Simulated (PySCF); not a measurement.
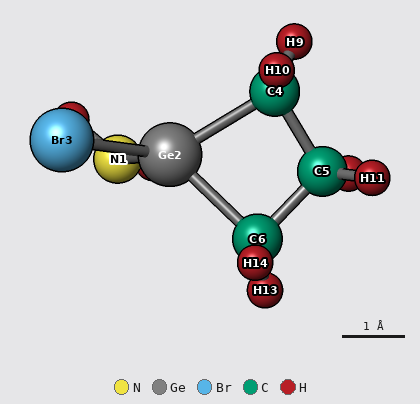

**Figure 1.** The input geometry (ball-and-stick view, seen at a tilt; atoms are numbered from 1 in the order of the input). Sticks mark near contacts. Bond lengths as drawn: Br–Ge 2.31 Å, C–C 1.54 Å, C–Ge 2.02 to 2.04 Å, C–H 1.09 Å, Ge–N 1.83 Å and H–N 1.01 Å.

**C3H8BrGeN: NMR shielding calculation**

System: C3H8BrGeN, SMILES [NH2][Ge]1([Br])[CH2]C[CH2]1.
Method: GIAO OLYP/pcSseg-1 NMR shielding, non-relativistic, gas phase (PySCF 2.14.0).

The geometry comes from this level: GFN2-xTB. It belongs to a series of runs on one base structure; here: OLYP/pcSseg-1; guess sap. Figures and captions count atoms from 1; the log counts them from 0 in places.

Log:
```
final grid: 113704 points
cycle   1  E = -4716.8567296634  dE =  9.411e+01  |g| = 1.288e+01  |ddm| = 3.744e+01
cycle   2  E = -4038.9928716460  dE =  6.779e+02  |g| = 3.564e+01  |ddm| = 5.626e+01
cycle   3  E = -4621.8505540768  dE = -5.829e+02  |g| = 1.763e+01  |ddm| = 3.932e+01
cycle   4  E = -4807.0354791252  dE = -1.852e+02  |g| = 7.549e+00  |ddm| = 1.694e+01
cycle   5  E = -4711.8774853600  dE =  9.516e+01  |g| = 1.488e+01  |ddm| = 3.275e+01
cycle   6  E = -4712.6891337749  dE = -8.116e-01  |g| = 1.475e+01  |ddm| = 1.201e+00
cycle   7  E = -4714.9637683880  dE = -2.275e+00  |g| = 1.490e+01  |ddm| = 2.587e+00
cycle   8  E = -4714.9991658041  dE = -3.540e-02  |g| = 1.490e+01  |ddm| = 4.648e-02
cycle   9  E = -4715.3314870049  dE = -3.323e-01  |g| = 1.475e+01  |ddm| = 1.270e+00
cycle  10  E = -4714.0910036977  dE =  1.240e+00  |g| = 1.464e+01  |ddm| = 3.340e+00
cycle  11  E = -4712.7843679767  dE =  1.307e+00  |g| = 1.469e+01  |ddm| = 1.544e+00
cycle  12  E = -4821.1981924754  dE = -1.084e+02  |g| = 4.664e+00  |ddm| = 2.837e+01
cycle  13  E = -4793.1996492736  dE =  2.800e+01  |g| = 8.395e+00  |ddm| = 1.586e+01
cycle  14  E = -4822.4854530045  dE = -2.929e+01  |g| = 2.739e+00  |ddm| = 1.554e+01
cycle  15  E = -4824.1934425706  dE = -1.708e+00  |g| = 2.372e+00  |ddm| = 8.114e+00
cycle  16  E = -4825.6829736354  dE = -1.490e+00  |g| = 7.085e-01  |ddm| = 4.155e+00
cycle  17  E = -4825.6878885673  dE = -4.915e-03  |g| = 7.476e-01  |ddm| = 1.671e+00
cycle  18  E = -4825.8203523043  dE = -1.325e-01  |g| = 1.496e-01  |ddm| = 7.104e-01
cycle  19  E = -4825.8258824889  dE = -5.530e-03  |g| = 6.837e-02  |ddm| = 2.379e-01
cycle  20  E = -4825.8270064396  dE = -1.124e-03  |g| = 2.571e-02  |ddm| = 1.041e-01
cycle  21  E = -4825.8271663741  dE = -1.599e-04  |g| = 6.030e-03  |ddm| = 3.076e-02
cycle  22  E = -4825.8271733968  dE = -7.023e-06  |g| = 2.990e-03  |ddm| = 9.193e-03
cycle  23  E = -4825.8271750227  dE = -1.626e-06  |g| = 5.694e-04  |ddm| = 3.049e-03
cycle  24  E = -4825.8271750897  dE = -6.699e-08  |g| = 2.498e-04  |ddm| = 9.599e-04
cycle  25  E = -4825.8271751052  dE = -1.554e-08  |g| = 5.279e-05  |ddm| = 3.076e-04
cycle  26  E = -4825.8271751055  dE = -2.383e-10  |g| = 4.042e-05  |ddm| = 7.421e-05
cycle  27  E = -4825.8271751058  dE = -3.165e-10  |g| = 1.521e-05  |ddm| = 4.541e-05
converged SCF energy = -4825.8271751058

GIAO shielding tensors (ppm)
atom      isotropic    diamagn.    paramagn.     s11        s22        s33       span
  0 N      223.710     317.411     -93.701    187.238    224.315    259.579     72.341
  1 Ge    1152.320    2755.911   -1603.591   1049.554   1132.199   1275.206    225.652
  2 Br    2440.142    3125.608    -685.466   2168.412   2259.679   2892.335    723.923
  3 C      127.695     252.048    -124.353     65.348    145.975    171.763    106.415
  4 C      158.942     248.341     -89.399    144.617    165.211    166.999     22.382
  5 C      132.659     251.254    -118.595     69.506    154.393    174.077    104.571
  6 H       30.854      32.400      -1.546     22.660     26.735     43.167     20.507
  7 H       30.557      30.098       0.459     22.709     27.796     41.165     18.455
  8 H       28.986      31.061      -2.075     23.839     27.570     35.551     11.712
  9 H       28.636      30.819      -2.183     24.329     28.347     33.234      8.904
 10 H       29.540      29.555      -0.015     25.294     26.796     36.529     11.235
 11 H       29.911      31.525      -1.614     26.212     27.699     35.822      9.609
 12 H       29.018      30.843      -1.826     23.773     27.439     35.841     12.068
 13 H       28.664      30.437      -1.773     24.281     28.285     33.425      9.144
```

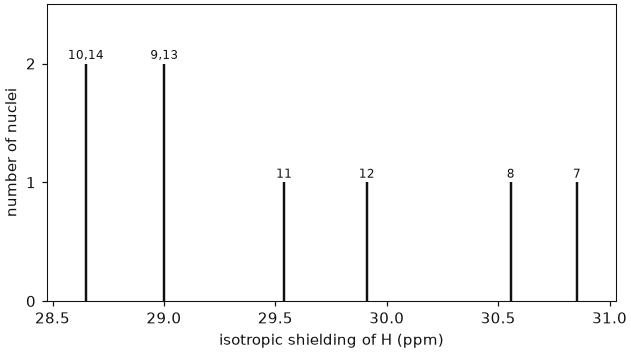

**Figure 2.** Isotropic shieldings of the hydrogen nuclei in this fixed geometry, labelled by atom number; shielding grows to the right, so chemical shift grows to the left. The least shielded is H10 (28.6 ppm), the most shielded H7 (30.9 ppm).

This output came from the following input.

Input file:
```
{"job": {"kind": "nmr", "xc": "OLYP", "basis": "pcSseg-1", "pop": false, "scf": {"guess": "sap"}}, "charge": 0, "multiplicity": 1}
N      2.374201     0.355844    -0.239727
Ge     0.743621     0.357128     0.591152
Br     1.245959     1.286664     2.648354
C     -0.614896    -1.162565     0.535268
C     -1.344481    -0.409245    -0.587257
C     -0.830112     1.036718    -0.472595
H      2.416053    -0.051366    -1.161330
H      3.187698     0.072106     0.287720
H     -0.314164    -2.175138     0.278715
H     -1.205871    -1.202763     1.448218
H     -2.428138    -0.474419    -0.493025
H     -1.064805    -0.824663    -1.555972
H     -0.669607     1.532921    -1.426045
H     -1.496136     1.658306     0.124358
```

The first line tells a small driver script what to run in PySCF; the rest is the geometry in Å.

Launched with:
```bash
OMP_NUM_THREADS=1 python <driver script> task.json out
```

Key numbers:

```csv
quantity,value
outcome,converged
total energy,−4825.827175 hartree
HOMO,−5.65 eV
LUMO,−0.72 eV
dipole moment,2.63 D
"isotropic shielding, N",223.7 ppm
"isotropic shielding, Ge",1152.3 ppm
"isotropic shielding, Br",2440.1 ppm
"isotropic shielding, C",127.7 to 158.9 ppm
"isotropic shielding, H",28.6 to 30.9 ppm
hardware,"1 CPU thread, shared host"
wall time,57 s
peak memory,0.97 GiB
```

Notes:

Settings chosen away from the usual ones: OLYP/pcSseg-1; guess sap. Spin–orbit coupling is left out, which matters for the heavy atoms.
